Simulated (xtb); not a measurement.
**C3H6ClSi (SMILES C[Si]1(Cl)[CH]C1), run twice**

Wanted: a single-point energy of C3H6ClSi, GFN1-xTB (ddCOSMO hexadecane).

The calculation is run with xtb 6.7.1.

6 further runs of the same task are left out: 6 set aside as unsound or not needed.

## Step 1: Starting point

The species is C3H6ClSi (11 atoms), meant as a doublet with charge 0. SMILES: `C[Si]1(Cl)[CH]C1`. The shape is that of a GFN2-xTB optimisation.

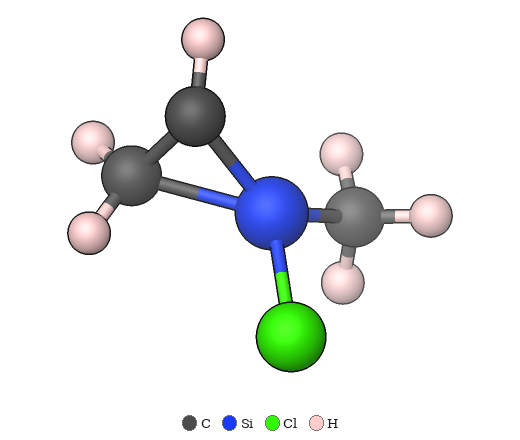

Viewed from a chosen angle; carbon dark grey, silicon blue, chlorine green, hydrogen pink.

## Step 2: First attempt

input.inp reads:

```
$scc
   broydamp=0.05
   maxiterations=50
$end
```

mol.xyz reads:

```xyz
11
C3H6ClSi
C     -0.04732     1.64502    -0.69396
Si     0.50985     0.17533     0.37371
Cl     2.52800     0.20073     0.53888
C     -0.42735    -1.03755     1.37347
C     -0.21022    -1.65370     0.05247
H      0.18162     2.58726    -0.20318
H     -1.11901     1.61287    -0.86581
H      0.44829     1.65341    -1.66255
H     -1.45056    -0.89630     1.69950
H     -1.05183    -1.97175    -0.55222
H      0.63851    -2.31531    -0.06031
```

On the command line:

```bash
$ xtb missing_mol.xyz --scc --acc 0.001 --input input.inp --cosmo hexadecane --gfn 1 --dipole --chrg 0 --uhf 1 > out.txt 2> xtb.err
```

The log of the run:

```text
########################################################################
[ERROR] Program stopped due to fatal error
-2- Command line argument parsing failed
-1- prog_main: No input file given, so there is nothing to do
########################################################################
```

Standard error:

```text
ERROR STOP
Error termination. Backtrace:
abnormal termination of xtb
```

It took 0.042 s on 1 thread of Intel Xeon 6975P-C (Granite Rapids), shared host.

## Step 3: What went wrong

The input was rejected.

The log says `2- Command line argument parsing failed`. Cause: a file that the run needs isn't there.

## Step 4: Second attempt

xcontrol reads:

```
$scc
   broydamp=0.05
$end
```

mol.json reads:

```json
{
 "schema_name": "qcschema_molecule",
 "schema_version": 2,
 "symbols": [
  "C",
  "Si",
  "Cl",
  "C",
  "C",
  "H",
  "H",
  "H",
  "H",
  "H",
  "H"
 ],
 "geometry": [
  -0.08942184,
  3.10863727,
  -1.31139434,
  0.96347686,
  0.33132568,
  0.70620955,
  4.77722764,
  0.37932472,
  1.01833561,
  -0.80757446,
  -1.96068534,
  2.59548214,
  -0.39725823,
  -3.12504009,
  0.09915393,
  0.34321206,
  4.88921281,
  -0.38395455,
  -2.11462243,
  3.04788257,
  -1.63614378,
  0.84714532,
  3.12449207,
  -3.14176417,
  -2.74116113,
  -1.69376153,
  3.21158955,
  -1.98767063,
  -3.72606749,
  -1.04354456,
  1.20660903,
  -4.37530179,
  -0.11396938
 ],
 "molecular_charge": 0,
 "molecular_multiplicity": 2
}
```

On the command line:

```bash
$ xtb mol.json --gfn 1 --acc 0.001 --input xcontrol --dipole --cosmo hexadecane > run.log
```

The log of the run, shortened:

```text
* xtb version 6.7.1
[...]
      * Solvation model:               COSMO
        Solvent                        hexadecane
[...]
        Solvent mass                       8.6180E+01 g/mol
[...]
          :  # basis functions                  44          :
[...]
          :  # electrons                        29          :
[...]
          :  Hamiltonian                  GFN1-xTB          :
[...]
          :  net charge                          0          :
          :  unpaired electrons                  0          :
[...]
   *** convergence criteria satisfied after 21 iterations ***
[...]
         ::                     SUMMARY                     ::
         :::::::::::::::::::::::::::::::::::::::::::::::::::::
         :: total energy             -15.635863034164 Eh    ::
         :: total w/o Gsasa/hb       -15.616534943730 Eh    ::
         :: gradient norm              0.042766139773 Eh/a0 ::
         :: HOMO-LUMO gap              2.791191526003 eV    ::
         ::.................................................::
         :: SCC energy               -15.802441562614 Eh    ::
         :: -> electrostatic           0.004778902383 Eh    ::
         :: -> Gsolv                  -0.020056574162 Eh    ::
         ::    -> Gelec               -0.000728483728 Eh    ::
         ::    -> Gsasa               -0.019328090434 Eh    ::
         ::    -> Ghb                  0.000000000000 Eh    ::
         ::    -> Gshift               0.000000000000 Eh    ::
         :: repulsion energy           0.170801958080 Eh    ::
         :: dispersion energy         -0.004223429630 Eh    ::
         :: halogen bond corr.         0.000000000000 Eh    ::
[...]
        15        1.0000           -0.3218537              -8.7581 (HOMO)
        16                         -0.2192793              -5.9669 (LUMO)
[...]
          | TOTAL ENERGY              -15.635863034164 Eh   |
          | GRADIENT NORM               0.042766139773 Eh/α |
          | HOMO-LUMO GAP               2.791191526003 eV   |
           -------------------------------------------------
[...]
```

Standard error:

```text
normal termination of xtb
```

Wall time 0.14 s (1 thread of Intel Xeon 6975P-C (Granite Rapids), shared host).

## Step 5: Outcome

Level: GFN1-xTB (ddCOSMO hexadecane).

| quantity | value |
| --- | --- |
| total energy | -15.63586 Eh |
| dipole moment | 3.42 D |
| HOMO energy (partly filled) | -8.76 eV |
| LUMO energy | -5.97 eV |
| dispersion energy | -11.09 kJ/mol |
| solvent term in the energy | -52.7 kJ/mol |
